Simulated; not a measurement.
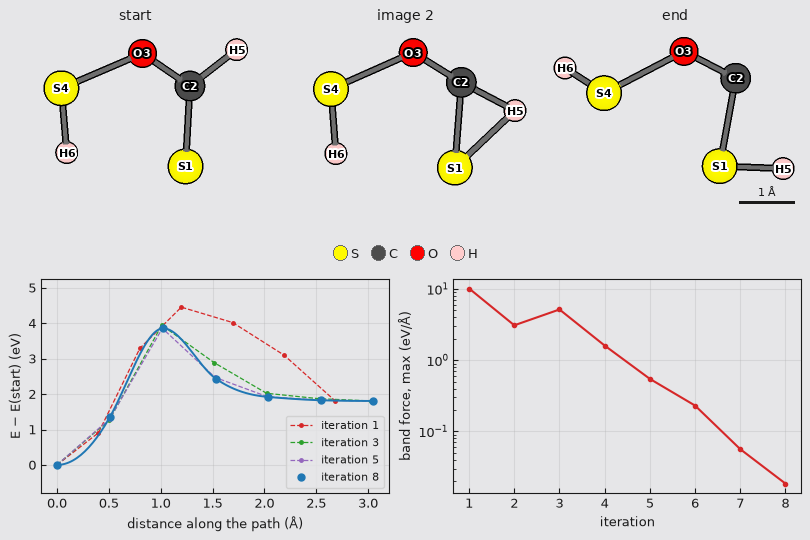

NEB run on CH2OS2. Images are numbered from 0 (start) to 6 (end). The plot follows the band through its iterations. The picture is a ball-and-stick view, seen at a tilt.

Computed with UHF/def2-SVP. Run with 5 movable images; climbing image; force threshold 0.03 eV/Å; iteration limit 60; starting path through a guess of the saddle point.

**Judge this run.**

The run is converged, with reservations. The band converged in 8 iterations. The largest component of the band force went from 10 to 0.019 eV/Å. The climbing image converged on the top of the path. Its vibrational analysis gives 3 imaginary modes over 30i cm⁻¹, so it isn't confirmed as a transition state. The first iteration put the highest image at 4.45 eV. Forward barrier 3.86 eV, backward barrier 2.05 eV, with image 2 at the top; the reaction energy is +1.81 eV.

Timing: of two timed runs behind this, the shorter needed 45 s of wall time and the longer 2 min, on one thread of Arm Neoverse V1. The hosts were shared, so the times are rough. The program was a development build.
